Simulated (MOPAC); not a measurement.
# NbN2H4OF (SMILES [NH2][Nb]([NH2])(=[O])[F]): PM6-DH2X, part 2 of 2

MOPAC 23.2.5.

**3. The doublet cation: a geometry optimisation at PM6-DH2X**

The input, job.mop:

```
CYCLES=300 GNORM=0.05 CHARGE=1 DOUBLET UHF DISP PM6-DH2X AUX(PRECISION=6) THREADS=1
optimise of FH4N2NbO

N     -1.382771 +1    -1.005463 +1    -0.281007 +1
Nb     0.373136 +1    -0.100826 +1    -0.498525 +1
N      0.902996 +1     1.131821 +1     0.967572 +1
O      1.573067 +1    -1.338113 +1    -0.578833 +1
F      0.386161 +1     0.862760 +1    -2.171770 +1
H     -1.504437 +1    -1.997080 +1    -0.248644 +1
H     -2.214238 +1    -0.507379 +1    -0.031463 +1
H      0.280731 +1     1.824320 +1     1.334980 +1
H      1.730377 +1     1.027546 +1     1.518738 +1
```

The run is started by

```console
$ mopac job.mop
```

job.out:

```text
MOPAC v23.2.5
PM6-DH2X CALCULATION RESULTS

 *  PM6-DH2X   - CORRECT DISPERSION, HALOGEN AND HYDROGEN BOND TERMS USING PM6-DH2X
 *  DOUBLET    - SPIN STATE DEFINED AS A DOUBLET
 *  UHF        - UNRESTRICTED HARTREE-FOCK CALCULATION
 *
 *
 *
 *                 CHARGE ON SYSTEM = +1
 *
 *
 *
 *  THREADS=1  - MULTI-THREADING NOT USED
 *  CYCLES=    - DO A MAXIMUM OF 300 STEPS
 *  GNORM      - EXIT WHEN GRADIENT NORM DROPS BELOW 0.050
 *  AUX        - OUTPUT AUXILIARY INFORMATION
 *  DISP       - PRINT DISPERSION AND HYDROGEN BOND ENERGIES
CYCLES=300 GNORM=0.05 CHARGE=1 DOUBLET UHF DISP PM6-DH2X AUX(PRECISION=6) THREADS=1
 optimise of FH4N2NbO

   ATOM   CHEMICAL          X               Y               Z
  NUMBER   SYMBOL      (ANGSTROMS)     (ANGSTROMS)     (ANGSTROMS)

     1       N         -1.38277100  *  -1.00546300  *  -0.28100700  *
     2      Nb          0.37313600  *  -0.10082600  *  -0.49852500  *
     3       N          0.90299600  *   1.13182100  *   0.96757200  *
     4       O          1.57306700  *  -1.33811300  *  -0.57883300  *
     5       F          0.38616100  *   0.86276000  *  -2.17177000  *
     6       H         -1.50443700  *  -1.99708000  *  -0.24864400  *
     7       H         -2.21423800  *  -0.50737900  *  -0.03146300  *
     8       H          0.28073100  *   1.82432000  *   1.33498000  *
     9       H          1.73037700  *   1.02754600  *   1.51873800  *

          CARTESIAN COORDINATES

    NO.       ATOM           X           Y           Z

     1         N         -1.3828     -1.0055     -0.2810
     2        Nb          0.3731     -0.1008     -0.4985
     3         N          0.9030      1.1318      0.9676
     4         O          1.5731     -1.3381     -0.5788
     5         F          0.3862      0.8628     -2.1718
     6         H         -1.5044     -1.9971     -0.2486
     7         H         -2.2142     -0.5074     -0.0315
     8         H          0.2807      1.8243      1.3350
     9         H          1.7304      1.0275      1.5187

           Empirical Formula: H4 N2 O Nb F  =     9 atoms

      MOLECULAR POINT GROUP   :   Cs

 DOUBLET STATE CALCULATION

          UHF CALCULATION, NO. OF ALPHA ELECTRONS =   16
                           NO. OF BETA  ELECTRONS =   15

          Geometry optimization using EF

          *********************************************
          *                                           *
          *                 WARNING                   *
          *                                           *
          *********************************************

          Dispersion parameters missing for Niobium

          *********************************************
          *                                           *
          *              END OF WARNING               *
          *                                           *
          *********************************************

          DIAGONAL MATRIX USED AS START HESSIAN

 CYCLE:     1 TIME:   0.008 TIME LEFT:  2.00D  GRAD.:   127.979 HEAT:  86.00169
 CYCLE:     2 TIME:   0.016 TIME LEFT:  2.00D  GRAD.:    88.365 HEAT:  80.49848
 CYCLE:     3 TIME:   0.008 TIME LEFT:  2.00D  GRAD.:    78.567 HEAT:  75.97182
 CYCLE:     4 TIME:   0.008 TIME LEFT:  2.00D  GRAD.:    61.072 HEAT:  74.34326
 CYCLE:     5 TIME:   0.008 TIME LEFT:  2.00D  GRAD.:    32.014 HEAT:  72.55185
 CYCLE:     6 TIME:   0.008 TIME LEFT:  2.00D  GRAD.:    30.614 HEAT:  71.50794
 CYCLE:     7 TIME:   0.008 TIME LEFT:  2.00D  GRAD.:    21.317 HEAT:  70.20850
 CYCLE:     8 TIME:   0.008 TIME LEFT:  2.00D  GRAD.:    18.732 HEAT:  69.71930
 CYCLE:     9 TIME:   0.008 TIME LEFT:  2.00D  GRAD.:     9.789 HEAT:  69.47402
 CYCLE:    10 TIME:   0.000 TIME LEFT:  2.00D  GRAD.:    11.187 HEAT:  69.24233
 CYCLE:    11 TIME:   0.008 TIME LEFT:  2.00D  GRAD.:    12.507 HEAT:  68.93856
 CYCLE:    12 TIME:   0.008 TIME LEFT:  2.00D  GRAD.:    13.106 HEAT:  68.79806
 CYCLE:    13 TIME:   0.000 TIME LEFT:  2.00D  GRAD.:    10.038 HEAT:  68.68614
 CYCLE:    14 TIME:   0.008 TIME LEFT:  2.00D  GRAD.:     7.118 HEAT:  68.60871
 CYCLE:    15 TIME:   0.008 TIME LEFT:  2.00D  GRAD.:     6.342 HEAT:  68.52317
 CYCLE:    16 TIME:   0.008 TIME LEFT:  2.00D  GRAD.:     5.301 HEAT:  68.46236
 CYCLE:    17 TIME:   0.000 TIME LEFT:  2.00D  GRAD.:     5.110 HEAT:  68.41111
 CYCLE:    18 TIME:   0.008 TIME LEFT:  2.00D  GRAD.:     5.090 HEAT:  68.35409
 CYCLE:    19 TIME:   0.008 TIME LEFT:  2.00D  GRAD.:     4.506 HEAT:  68.30305
 CYCLE:    20 TIME:   0.008 TIME LEFT:  2.00D  GRAD.:     3.732 HEAT:  68.25967
 CYCLE:    21 TIME:   0.000 TIME LEFT:  2.00D  GRAD.:     3.602 HEAT:  68.22257
 CYCLE:    22 TIME:   0.008 TIME LEFT:  2.00D  GRAD.:     4.701 HEAT:  68.17871
 CYCLE:    23 TIME:   0.008 TIME LEFT:  2.00D  GRAD.:     6.446 HEAT:  68.12293
 CYCLE:    24 TIME:   0.008 TIME LEFT:  2.00D  GRAD.:     7.936 HEAT:  68.04685
 CYCLE:    25 TIME:   0.000 TIME LEFT:  2.00D  GRAD.:    10.156 HEAT:  67.92144
 CYCLE:    26 TIME:   0.008 TIME LEFT:  2.00D  GRAD.:     7.966 HEAT:  67.80197
 CYCLE:    27 TIME:   0.008 TIME LEFT:  2.00D  GRAD.:    15.584 HEAT:  67.71591
 CYCLE:    28 TIME:   0.008 TIME LEFT:  2.00D  GRAD.:     5.994 HEAT:  67.57106
 CYCLE:    29 TIME:   0.000 TIME LEFT:  2.00D  GRAD.:     7.477 HEAT:  67.50091
 CYCLE:    30 TIME:   0.008 TIME LEFT:  2.00D  GRAD.:     3.827 HEAT:  67.46431
 CYCLE:    31 TIME:   0.008 TIME LEFT:  2.00D  GRAD.:     1.857 HEAT:  67.45044
 CYCLE:    32 TIME:   0.008 TIME LEFT:  2.00D  GRAD.:     1.919 HEAT:  67.44253
 CYCLE:    33 TIME:   0.008 TIME LEFT:  2.00D  GRAD.:     1.264 HEAT:  67.43868
 CYCLE:    34 TIME:   0.000 TIME LEFT:  2.00D  GRAD.:     1.128 HEAT:  67.43499
 CYCLE:    35 TIME:   0.008 TIME LEFT:  2.00D  GRAD.:     1.308 HEAT:  67.43141
 CYCLE:    36 TIME:   0.008 TIME LEFT:  2.00D  GRAD.:     1.059 HEAT:  67.42899
 CYCLE:    37 TIME:   0.008 TIME LEFT:  2.00D  GRAD.:     1.153 HEAT:  67.42600
 CYCLE:    38 TIME:   0.008 TIME LEFT:  2.00D  GRAD.:     0.870 HEAT:  67.42395
 CYCLE:    39 TIME:   0.008 TIME LEFT:  2.00D  GRAD.:     0.960 HEAT:  67.42142
 CYCLE:    40 TIME:   0.000 TIME LEFT:  2.00D  GRAD.:     0.703 HEAT:  67.42051
 CYCLE:    41 TIME:   0.008 TIME LEFT:  2.00D  GRAD.:     0.880 HEAT:  67.42066
 CYCLE:    42 TIME:   0.008 TIME LEFT:  2.00D  GRAD.:     0.419 HEAT:  67.41942
 CYCLE:    43 TIME:   0.008 TIME LEFT:  2.00D  GRAD.:     0.374 HEAT:  67.41925
 CYCLE:    44 TIME:   0.008 TIME LEFT:  2.00D  GRAD.:     0.344 HEAT:  67.41887
 CYCLE:    45 TIME:   0.000 TIME LEFT:  2.00D  GRAD.:     0.301 HEAT:  67.41865
 CYCLE:    46 TIME:   0.008 TIME LEFT:  2.00D  GRAD.:     0.779 HEAT:  67.41922
 CYCLE:    47 TIME:   0.008 TIME LEFT:  2.00D  GRAD.:     0.147 HEAT:  67.41810
 CYCLE:    48 TIME:   0.008 TIME LEFT:  2.00D  GRAD.:     0.130 HEAT:  67.41806
 CYCLE:    49 TIME:   0.000 TIME LEFT:  2.00D  GRAD.:     0.173 HEAT:  67.41799
 CYCLE:    50 TIME:   0.008 TIME LEFT:  2.00D  GRAD.:     0.169 HEAT:  67.41796
 CYCLE:    51 TIME:   0.008 TIME LEFT:  2.00D  GRAD.:     0.120 HEAT:  67.41789
 CYCLE:    52 TIME:   0.000 TIME LEFT:  2.00D  GRAD.:     0.098 HEAT:  67.41784
 CYCLE:    53 TIME:   0.008 TIME LEFT:  2.00D  GRAD.:     0.102 HEAT:  67.41782
 CYCLE:    54 TIME:   0.000 TIME LEFT:  2.00D  GRAD.:     0.086 HEAT:  67.41781
 CYCLE:    55 TIME:   0.008 TIME LEFT:  2.00D  GRAD.:     0.965 HEAT:  67.41980
 CYCLE:    56 TIME:   0.008 TIME LEFT:  2.00D  GRAD.:     0.108 HEAT:  67.41780
 CYCLE:    57 TIME:   0.008 TIME LEFT:  2.00D  GRAD.:     0.066 HEAT:  67.41781
 CYCLE:    58 TIME:   0.000 TIME LEFT:  2.00D  GRAD.:     0.064 HEAT:  67.41780
 CYCLE:    59 TIME:   0.008 TIME LEFT:  2.00D  GRAD.:     0.079 HEAT:  67.41777
 CYCLE:    60 TIME:   0.008 TIME LEFT:  2.00D  GRAD.:     0.082 HEAT:  67.41776
 CYCLE:    61 TIME:   0.000 TIME LEFT:  2.00D  GRAD.:     0.045 HEAT:  67.41777

     GRADIENT =  0.04509 IS LESS THAN CUTOFF =  0.05000

 -------------------------------------------------------------------------------
 CYCLES=300 GNORM=0.05 CHARGE=1 DOUBLET UHF DISP PM6-DH2X AUX(PRECISION=6) THREADS=1
 optimise of FH4N2NbO

     GEOMETRY OPTIMISED USING EIGENVECTOR FOLLOWING (EF).
     SCF FIELD WAS ACHIEVED

                              PM6-DH2X CALCULATION

          FINAL HEAT OF FORMATION =         67.41777 KCAL/MOL =     282.07593 KJ/MOL

          TOTAL ENERGY            =     -29568.91105 KCAL/MOL = ELECTRONIC ENERGY + CORE-CORE REPULSION
          ENERGY OF ATOMS         =      29637.05605 KCAL/MOL
                              SUM =         68.14499 KCAL/MOL
          DISPERSION ENERGY       =         -0.72723 KCAL/MOL
                              SUM =         67.41777 KCAL/MOL = FINAL HEAT OF FORMATION

          TOTAL ENERGY            =      -1282.22934 EV
          ELECTRONIC ENERGY       =      -3412.13932 EV
          CORE-CORE REPULSION     =       2129.90998 EV
          COSMO AREA              =        148.95 SQUARE ANGSTROMS
          COSMO VOLUME            =        163.60 CUBIC ANGSTROMS

          GRADIENT NORM           =          0.04509          =       0.01503 PER ATOM
          IONIZATION POTENTIAL    =         14.874226 EV
          ALPHA SOMO LUMO (EV)    =        -15.889 -4.823
          BETA  SOMO LUMO (EV)    =        -14.874 -7.068
          NO. OF ALPHA ELECTRONS  =         16
          NO. OF BETA  ELECTRONS  =         15
          MOLECULAR WEIGHT        =        159.9492         POINT GROUP:  C1

          MOLECULAR DIMENSIONS (Angstroms)

            Atom       Atom       Distance
            H     8    H     6     4.74848
            H     9    F     5     4.16618
            H     7    O     4     3.57782

          SCF CALCULATIONS        =         64

          WALL-CLOCK TIME         =      0.391 SECONDS
          COMPUTATION TIME        =      0.307 SECONDS

   ATOM   CHEMICAL          X               Y               Z
  NUMBER   SYMBOL      (ANGSTROMS)     (ANGSTROMS)     (ANGSTROMS)

     1       N         -1.29390248  *  -1.00156317  *  -0.14997086  *
     2      Nb          0.35824034  *  -0.03566220  *  -0.58605450  *
     3       N          0.87557262  *   1.08149785  *   1.18750012  *
     4       O          1.52912643  *  -1.28071602  *  -0.61049365  *
     5       F          0.33388338  *   0.76285892  *  -2.30634780  *
     6       H         -1.33969797  *  -1.98699699  *   0.07630515  *
     7       H         -2.18641776  *  -0.65830335  *  -0.49646392  *
     8       H          0.80035300  *   2.08472888  *   1.25500657  *
     9       H          1.33418687  *   0.66045212  *   1.98121080  *

                             CARTESIAN COORDINATES

   1    N       -1.293902481    -1.001563169    -0.149970861
   2   Nb        0.358240337    -0.035662197    -0.586054500
   3    N        0.875572618     1.081497849     1.187500125
   4    O        1.529126434    -1.280716020    -0.610493650
   5    F        0.333883379     0.762858919    -2.306347798
   6    H       -1.339697969    -1.986996995     0.076305148
   7    H       -2.186417758    -0.658303348    -0.496463922
   8    H        0.800353003     2.084728876     1.255006569
   9    H        1.334186868     0.660452119     1.981210800

           Empirical Formula: H4 N2 O Nb F  =     9 atoms

      MOLECULAR POINT GROUP   :   C1

          ALPHA EIGENVALUES
 -43.62335 -36.48308 -35.04249 -32.86589 -23.66843 -22.08685 -21.17142 -19.97910
 -19.59399 -19.21997 -18.46106 -18.37028 -17.40027 -17.11851 -16.70095 -15.88917
  -4.82321  -4.61136  -4.08448  -3.50855  -3.22032  -2.28152  -0.98914  -0.46654
  -0.06071   0.32802   1.08801   1.40864   1.89252

           BETA EIGENVALUES
 -43.63013 -34.44839 -34.35224 -32.67464 -23.05584 -21.92158 -20.54969 -19.64296
 -19.55587 -18.45539 -18.28607 -17.26874 -17.04282 -16.66847 -14.87423  -7.06802
  -4.86281  -4.07668  -3.82409  -3.49800  -3.16590  -2.02900  -0.74592  -0.19626
  -0.02502   0.74486   1.14428   1.49303   2.02148

              NET ATOMIC CHARGES AND DIPOLE CONTRIBUTIONS

  ATOM NO.   TYPE          CHARGE      No. of ELECS.   s-Pop       p-Pop       d-Pop
    1          N          -0.310519        5.3105     1.48873     3.82179
    2         Nb           0.854534        4.1455     0.62979     0.55385     2.96183
    3          N          -0.084808        5.0848     1.52722     3.55759
    4          O          -0.190266        6.1903     1.79680     4.39346
    5          F          -0.286003        7.2860     1.94669     5.33932
    6          H           0.257376        0.7426     0.74262
    7          H           0.254914        0.7451     0.74509
    8          H           0.250148        0.7499     0.74985
    9          H           0.254624        0.7454     0.74538
 DIPOLE           X         Y         Z       TOTAL
 POINT-CHG.    -2.259     1.322     7.201     7.662
 HYBRID        -0.336     1.335    -0.283     1.405
 SUM           -2.595     2.657     6.918     7.852

          ATOMIC ORBITAL ELECTRON POPULATIONS

     Atom    s        px        py        pz      x^2-y^2     xz        z^2       yz        xy
    1  N   1.48873   1.21725   1.23352   1.37101
    2 Nb   0.62979   0.16994   0.15868   0.22522   0.61676   0.60488   0.53812   0.58035   0.62173
    3  N   1.52722   1.07812   1.22347   1.25600
    4  O   1.79680   1.44673   1.47815   1.46859
    5  F   1.94669   1.89298   1.79434   1.65199
    6  H   0.74262
    7  H   0.74509
    8  H   0.74985
    9  H   0.74538

                    (SZ)    =    0.500000
                    (S**2)  =    0.813296

          ATOMIC ORBITAL SPIN POPULATIONS

    Atom   Total    s     px     py     pz   x^2-y^2  xz     z^2    yz     xy
         Atomic
    1  N  0.3127  0.017  0.030  0.034  0.231
    2 Nb -0.3086 -0.021 -0.005 -0.004 -0.027 -0.021 -0.094 -0.043 -0.036 -0.057
    3  N  1.0798  0.054  0.749  0.064  0.213
    4  O  0.0471  0.002  0.018  0.011  0.017
    5  F -0.0022 -0.000 -0.001  0.001 -0.002
    6  H -0.0146 -0.015
    7  H -0.0140 -0.014
    8  H -0.0494 -0.049
    9  H -0.0508 -0.051

 *                    *
 * JOB ENDED NORMALLY *
 *                    *

 TOTAL JOB TIME:             0.40 SECONDS

 == MOPAC DONE ==
```

Wall time 0.42 s (1 thread of Arm Neoverse N1, shared host).

Step by step:

| step | energy from the first frame kept (eV) | largest force (eV/Å) |
| --- | --- | --- |
| 0 | 0.0000 | 4.4488 |
| 3 | -0.5056 | 1.8133 |
| 6 | -0.6849 | 0.5768 |
| 9 | -0.7268 | 0.2215 |
| 12 | -0.7509 | 0.2195 |
| 15 | -0.7606 | 0.1236 |
| 18 | -0.7675 | 0.1038 |
| 21 | -0.7729 | 0.0900 |
| 24 | -0.7840 | 0.2998 |
| 27 | -0.7992 | 0.1485 |
| 30 | -0.8045 | 0.0484 |
| 33 | -0.8051 | 0.0263 |
| 36 | -0.8055 | 0.0281 |
| 39 | -0.8058 | 0.0150 |
| 42 | -0.8058 | 0.0074 |
| 45 | -0.8058 | 0.0251 |
| 48 | -0.8059 | 0.0037 |
| 51 | -0.8059 | 0.0022 |
| 54 | -0.8058 | 0.0247 |
| 57 | -0.8059 | 0.0014 |
| 60 | -0.8059 | 0.0012 |

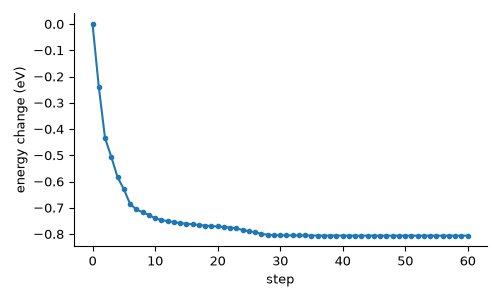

Energy along the run.

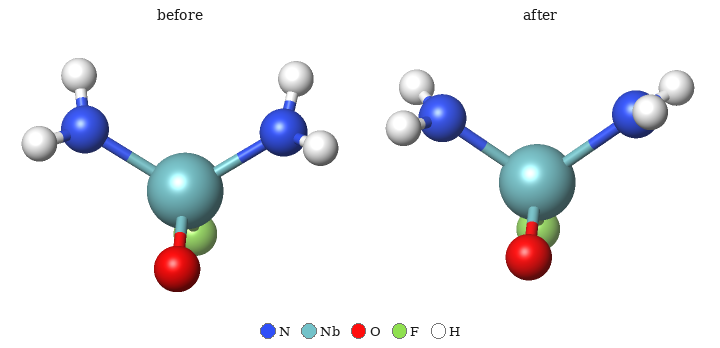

Before and after, at one scale.

After the run. Bond lengths: N1–Nb2 1.963 Å, Nb2–N3 2.159 Å, Nb2–O4 1.709 Å, Nb2–F5 1.897 Å, N1–H6 1.012 Å, N1–H7 1.017 Å, N3–H8 1.008 Å, N3–H9 1.009 Å. Some angles: N1–Nb2–N3 105.9°, N1–Nb2–O4 102.8°, N1–Nb2–F5 113.4°, N3–Nb2–O4 103.0°, N3–Nb2–F5 122.0°, O4–Nb2–F5 107.6°, Nb2–N1–H6 124.5°, Nb2–N1–H7 119.8°, Nb2–N3–H8 123.5°, Nb2–N3–H9 122.6°.

**4. Results**

This closing draws on all 2 parts.

At PM6-DH2X:

| quantity | value |
| --- | --- |
| run 1, PM6-DH2X: total energy at the end | -47.42208 Eh |
| run 1, PM6-DH2X: dipole moment | 5.41 D |
| run 1, PM6-DH2X: HOMO energy | -9.62 eV |
| run 1, PM6-DH2X: LUMO energy | 0.79 eV |
| run 1, PM6-DH2X: HOMO–LUMO gap | 10.40 eV |
| run 1, PM6-DH2X: dispersion energy | -3.25 kJ/mol |
| run 1, PM6-DH2X: heat of formation | -121.5 kcal/mol |
| doublet cation: total energy at the end | -47.12106 Eh |
| doublet cation: HOMO energy (over α and β) | -14.87 eV |
| doublet cation: LUMO energy (over α and β) | -7.07 eV |
| doublet cation: dispersion energy | -3.04 kJ/mol |
| doublet cation: heat of formation | 67.4 kcal/mol |
| doublet cation: ⟨S²⟩ | 0.813 |
| adiabatic ionisation energy (to the doublet cation, no zero-point term) | 8.193 eV |

In words: The adiabatic ionisation energy (to the doublet cation, no zero-point term) is 8.19 eV (791 kJ/mol). The optimisation (run 1, PM6-DH2X) took 57 steps and changed the energy by -0.092 eV. Mulliken charges (run 1, PM6-DH2X) run from -0.71 on N3 to +1.18 on Nb2. The optimisation (doublet cation) took 60 steps and changed the energy by -0.806 eV.
